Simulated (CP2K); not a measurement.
# C2H7GaO (GaH2(OEt)): IPEA1-xTB

Aim: the energy difference between two shapes of C2H7GaO (GaH2(OEt)) at IPEA1-xTB, from 2 runs. 

The calculation is run with CP2K 2026.2.

1 further run of the same task is left out (set aside as unsound or not needed).

## 1. Starting point

C2H7GaO has 11 atoms, charge 0, and is taken as a singlet. SMILES: `[H][Ga]([H])[O]CC`. The shape comes from GFN2-xTB, which is rough for such elements, and wasn't checked as a minimum. This is one conformer, not always the lowest.

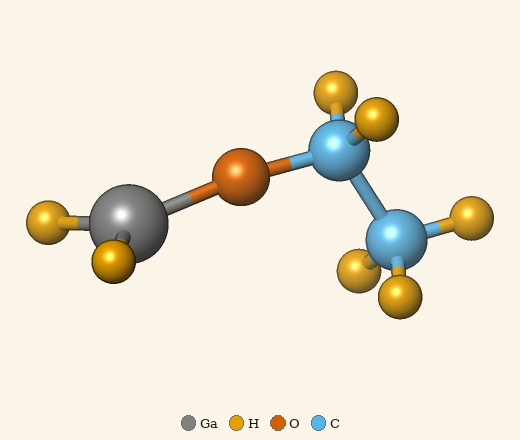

Viewed from a chosen angle; gallium grey, hydrogen amber, oxygen orange, carbon blue.

## 2. Energy and forces at IPEA1-xTB

The input, molecule.xyz:

```xyz
11

Ga     1.092320     1.791800    -0.988340
H      2.573050     1.566800    -1.364060
H      0.195030     2.934120    -1.517940
O      0.427930     0.715960     0.134990
C     -0.210740    -0.259930     0.934330
C     -0.793290    -1.372500     0.074330
H      0.523800    -0.674760     1.633050
H     -1.008120     0.221380     1.511440
H     -1.273240    -2.119020     0.702090
H     -1.526500    -0.959110    -0.616710
H     -0.000250    -1.844740    -0.503190
```

The input, mol.inp:

```
&force_eval
  method QS
  &dft
    charge 0
    multiplicity 1
    ! Quickstep
    &qs
      method XTB
      eps_default 1.0E-10
      &xtb
        gfn_type TBLITE
        &tblite
          method IPEA1
        &end tblite
        check_atomic_charges F
      &end xtb
    &end qs
    ! no periodic images
    &poisson
      periodic NONE
      poisson_solver ANALYTIC
    &end poisson
    ! SCF settings
    &scf
      scf_guess ATOMIC
      eps_scf 1.0E-07
      max_scf 150
      added_mos 8
      &diagonalization
        algorithm STANDARD
      &end diagonalization
      &mixing
        method DIRECT_P_MIXING
        alpha 0.4
      &end mixing
      &smear ON
        method FERMI_DIRAC
        electronic_temperature [K] 300
      &end smear
    &end scf
    ! extra output
    &print
      &moments
        periodic F
        reference COM
        max_moment 1
      &end moments
      &mo ON
        energies T
        occupation_numbers T
        ndigits 6
        &each
          qs_scf 0
        &end each
        add_last NUMERIC
      &end mo
      &hirshfeld OFF
      &end hirshfeld
    &end print
  &end dft
  &subsys
    &cell
      abc [angstrom] 20.1 21.1 19.2
      periodic NONE
    &end cell
    &topology
      coord_file_name molecule.xyz
      coord_file_format XYZ
      &center_coordinates
      &end center_coordinates
    &end topology
  &end subsys
  &print
    &forces ON
    &end forces
  &end print
&end force_eval
&global
  project_name mol
  run_type ENERGY_FORCE
  print_level MEDIUM
&end global
```

Run with:

```console
$ OMP_NUM_THREADS=1 cp2k.psmp -i mol.inp > mol.out 2>&1
```

Log, shortened:

```text
CP2K| version string:                                       CP2K version 2026.2
[...]
 GLOBAL| Method name                                                        CP2K
[...]
 GLOBAL| Run type                                                   ENERGY_FORCE
[...]
                             - Atoms:                                         11
[...]
                             - Spherical basis functions:                     38
[...]
 Number of electrons:                                                         24
[...]
  *** SCF run converged in    23 steps ***
[...]
  Fermi energy:                                                -0.26586998669733
[...]
 TB_DIPOLE| Moment [Debye]         -0.62991792      -0.99036242       0.23083696
 TB_DIPOLE| Derivative [a.u.]       0.00000000       0.00000000       0.00000000
[...]
 ENERGY| Total FORCE_EVAL ( QS ) energy [hartree]            -14.986835072499812
 FORCES| Atomic forces [hartree/bohr]
 FORCES|   Atom     x               y               z               |f|
 FORCES|      1  1.09943780E-02  1.84906840E-02 -1.85958762E-02   2.84356881E-02
 FORCES|      2 -5.75458237E-03 -8.11818230E-04  3.49056123E-03   6.77925400E-03
 FORCES|      3  1.87618886E-03 -5.81003377E-03  4.37062655E-03   7.50859198E-03
 FORCES|      4 -1.12134416E-02 -1.99310477E-02  1.01998054E-02   2.50404466E-02
 FORCES|      5  5.55565144E-03  1.00937894E-02 -3.13601334E-03   1.19408721E-02
 FORCES|      6  3.10854828E-03  5.44187421E-03 -1.31307683E-03   6.40322091E-03
 FORCES|      7 -6.44826736E-04 -2.41061525E-03  2.94368228E-03   3.85903261E-03
 FORCES|      8 -2.15360015E-03 -1.58875685E-03  2.74117247E-03   3.83094877E-03
 FORCES|      9 -1.54511104E-03 -2.16493179E-03  4.01381117E-03   4.81507818E-03
 FORCES|     10 -3.40340469E-03  1.32270226E-03 -2.54993803E-03   4.45363770E-03
 FORCES|     11  3.18020000E-03 -2.63184635E-03 -2.16475468E-03   4.66116402E-03
 FORCES| Sum    -7.97972799E-17  1.90819582E-17 -7.50267903E-17
 FORCES| Total atomic force                                       1.11178893E-16
[...]
```

Wall time 0.3 s (1 thread of Arm Neoverse V1, shared host).

## 3. The distorted shape

The input, molecule.xyz:

```xyz
11

Ga     1.025288     1.830649    -0.876912
H      2.685449     1.635829    -1.374483
H      0.316865     2.923483    -1.524535
O      0.243290     0.695377     0.042663
C     -0.246622    -0.196239     0.749136
C     -0.840048    -1.483775     0.172537
H      0.502636    -0.723999     1.636946
H     -0.995653     0.310945     1.615937
H     -1.230095    -1.995923     0.523751
H     -1.535716    -0.976641    -0.629811
H      0.052862    -1.754935    -0.517430
```

The input, qs.inp:

```
&GLOBAL
 PROJECT_NAME qs
 RUN_TYPE ENERGY_FORCE
 PRINT_LEVEL MEDIUM
&END GLOBAL

&FORCE_EVAL
 METHOD QS
 &DFT
  CHARGE 0
  MULTIPLICITY 1
  &QS
   METHOD XTB
   EPS_DEFAULT 1.0E-10
   &XTB
    GFN_TYPE TBLITE
    &TBLITE
     METHOD IPEA1
    &END TBLITE
    CHECK_ATOMIC_CHARGES F
   &END XTB
  &END QS
  # isolated system
  &POISSON
   PERIODIC NONE
   POISSON_SOLVER ANALYTIC
  &END POISSON
  # SCF settings
  &SCF
   SCF_GUESS ATOMIC
   EPS_SCF 1.0E-07
   MAX_SCF 150
   ADDED_MOS 8
   &DIAGONALIZATION
    ALGORITHM STANDARD
   &END DIAGONALIZATION
   &MIXING
    METHOD DIRECT_P_MIXING
    ALPHA 0.4
   &END MIXING
   &SMEAR ON
    METHOD FERMI_DIRAC
    ELECTRONIC_TEMPERATURE [K] 300
   &END SMEAR
  &END SCF
  # extra output
  &PRINT
   &MOMENTS
    PERIODIC F
    REFERENCE COM
    MAX_MOMENT 1
   &END MOMENTS
   &MO ON
    ENERGIES T
    OCCUPATION_NUMBERS T
    NDIGITS 6
    &EACH
     QS_SCF 0
    &END EACH
    ADD_LAST NUMERIC
   &END MO
   &HIRSHFELD OFF
   &END HIRSHFELD
  &END PRINT
 &END DFT
 &SUBSYS
  &CELL
   ABC [angstrom] 20.2 20.9 19.2
   PERIODIC NONE
  &END CELL
  &TOPOLOGY
   COORD_FILE_NAME molecule.xyz
   COORD_FILE_FORMAT XYZ
   &CENTER_COORDINATES
   &END CENTER_COORDINATES
  &END TOPOLOGY
 &END SUBSYS
 &PRINT
  &FORCES ON
  &END FORCES
 &END PRINT
&END FORCE_EVAL
```

Run with:

```console
$ OMP_NUM_THREADS=1 cp2k.psmp qs.inp > qs.out
```

Log, shortened:

```text
CP2K| version string:                                       CP2K version 2026.2
[...]
 GLOBAL| Method name                                                        CP2K
[...]
 GLOBAL| Run type                                                   ENERGY_FORCE
[...]
                             - Atoms:                                         11
[...]
                             - Spherical basis functions:                     38
[...]
 Number of electrons:                                                         24
[...]
  *** SCF run converged in    21 steps ***
[...]
  Fermi energy:                                                -0.28087023378046
[...]
 TB_DIPOLE| Moment [Debye]         -0.53151212      -0.40428903      -0.21477204
 TB_DIPOLE| Derivative [a.u.]       0.00000000       0.00000000       0.00000000
[...]
 ENERGY| Total FORCE_EVAL ( QS ) energy [hartree]            -14.657116958002383
 FORCES| Atomic forces [hartree/bohr]
 FORCES|   Atom     x               y               z               |f|
 FORCES|      1  1.00189046E-01 -1.20477833E-03 -3.59529011E-02   1.06451433E-01
 FORCES|      2 -4.88694279E-02  7.74281810E-04  2.16318931E-02   5.34486603E-02
 FORCES|      3 -2.74808687E-02  3.15930610E-02 -1.28506232E-02   4.38002074E-02
 FORCES|      4  3.02290068E-02  5.49633023E-02 -7.13323107E-02   9.49897679E-02
 FORCES|      5 -5.01375419E-02 -1.04484474E-01  2.47704864E-01   2.73474822E-01
 FORCES|      6  5.44478811E-01  7.76454033E-01 -6.09089945E-01   1.12708855E+00
 FORCES|      7 -1.95613271E-02  3.19475859E-02 -5.01204046E-02   6.25727474E-02
 FORCES|      8  2.10745869E-02 -2.93136441E-02 -5.16110841E-02   6.29851725E-02
 FORCES|      9 -5.30255606E-01 -7.19407084E-01  5.17342336E-01   1.03264740E+00
 FORCES|     10  1.20650035E-02 -2.72809817E-02  1.92115299E-02   3.54809689E-02
 FORCES|     11 -3.17316828E-02 -1.40413018E-02  2.50666459E-02   4.28064783E-02
 FORCES| Sum    -6.93889390E-17  8.67361738E-18 -4.02455846E-16
 FORCES| Total atomic force                                       4.08485942E-16
[...]
```

Wall time 0.3 s (1 thread of Arm Neoverse V1, shared host).

## 4. Results

Level: IPEA1-xTB.

| quantity | value |
| --- | --- |
| first shape: total energy | -14.98684 Eh |
| first shape: dipole moment (from atomic charges alone) | 1.20 D |
| first shape: HOMO energy | -11.84 eV |
| first shape: LUMO energy | -6.34 eV |
| first shape: HOMO–LUMO gap | 5.50 eV |
| first shape: largest force on an atom | 1.462 eV/Å |
| distorted shape: total energy | -14.65712 Eh |
| distorted shape: dipole moment (from atomic charges alone) | 0.70 D |
| distorted shape: HOMO energy | -11.21 eV |
| distorted shape: LUMO energy | -6.75 eV |
| distorted shape: HOMO–LUMO gap | 4.46 eV |
| distorted shape: largest force on an atom | 57.957 eV/Å |
| energy change with the atoms displaced | 8.972 eV |

What this shows: With the atoms displaced the energy rises by 8.97 eV (866 kJ/mol). The first shape isn't relaxed at this level, so the change isn't measured from a minimum. The largest force (first shape) is 1.46 eV/Å: the shape isn't a stationary point for this species at this level. The dipole (first shape) comes from point charges on the atoms alone, without atomic dipoles, so it is partial. The dipole (distorted shape) comes from point charges on the atoms alone, without atomic dipoles, so it is partial.
